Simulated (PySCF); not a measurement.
# C4H4F4: what the fields show

Input file:

```
{"job": {"kind": "nmr", "xc": "PBE0", "basis": "pcSseg-1"}, "charge": 0, "multiplicity": 1}
F      0.201595    -2.100277    -0.692505
C      0.125293    -1.069262     0.187165
C     -1.106818    -0.161943     0.040827
C     -0.193816     1.074718     0.041802
F     -0.401913     1.955329    -0.970135
C      1.033978     0.145401    -0.123466
F      1.593624     0.147127    -1.339919
F      2.033175     0.353791     0.766920
H      0.304151    -1.468814     1.189387
H     -1.851106    -0.219297     0.828659
H     -1.575928    -0.297797    -0.932221
H     -0.161037     1.640340     0.977459
```

Launched as:

```sh
OMP_NUM_THREADS=1 python probes_run.py task.json out
```

Geometry: GFN2-xTB.

These are results of PySCF 2.14.0, PBE0/pcSseg-1, SCF density, gas phase, non-relativistic, not measurements.

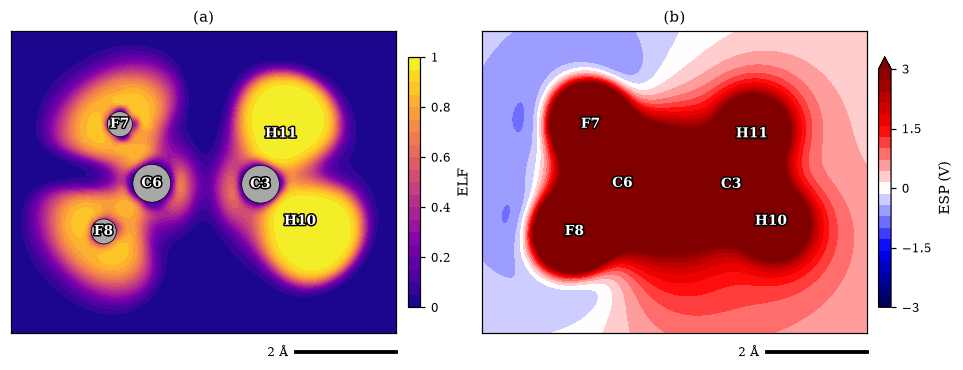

Figure 1. (a) ELF; (b) electrostatic potential on the plane of atoms H10, C3 and H11. Grey discs cover the atomic cores in the ELF map.

### What does the map show?

The plane passes through C, F and H nuclei.
C–F (1.34 Å): the ELF peaks at about 0.85 between the atoms, as expected for a polar covalent bond.
C–H (1.09 Å): the ELF climbs to about 1 towards the hydrogen, as it does in any bond to H; an ordinary covalent bond to hydrogen.
The ELF also peaks beside F8 and F7, away from the bonds: lone-pair regions.
In this plane, outside the dense part of the molecule, the potential is most negative (−0.7 V) near F7.

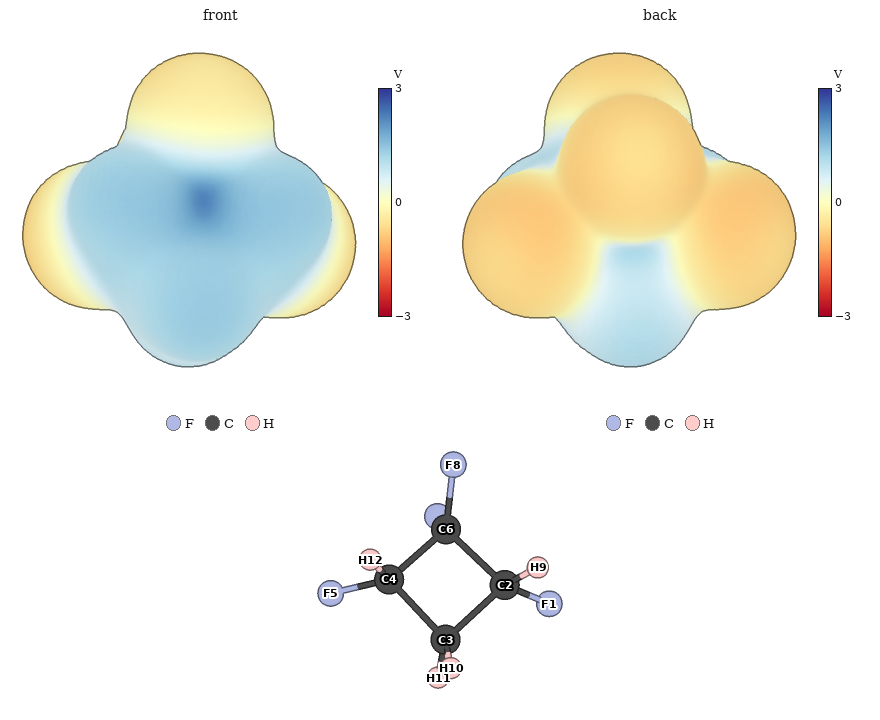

Figure 2. The molecular electrostatic potential painted on the density surface at 0.002 e/bohr³, seen from the front and from behind; the colour scale runs from red (negative) to blue (positive). The bare structure is drawn below in the same view.

### Where is the surface potential most negative and most positive?

The most negative region (about −0.9 V, or −21 kcal/mol for a unit charge) lies over F1 and F5, the most positive (about +2.0 V, or +46 kcal/mol for a unit charge) over C2, C3, C4 and C6.

### How polar is the molecule by this calculation?

Its dipole moment is 3.17 D.

Time and hardware: the PBE0/pcSseg-1 NMR shielding run behind this (12 atoms in its input) took 38 s of wall time on one thread of Arm Neoverse N1, with a peak memory of 0.79 GiB. The host was shared, so the time is rough.
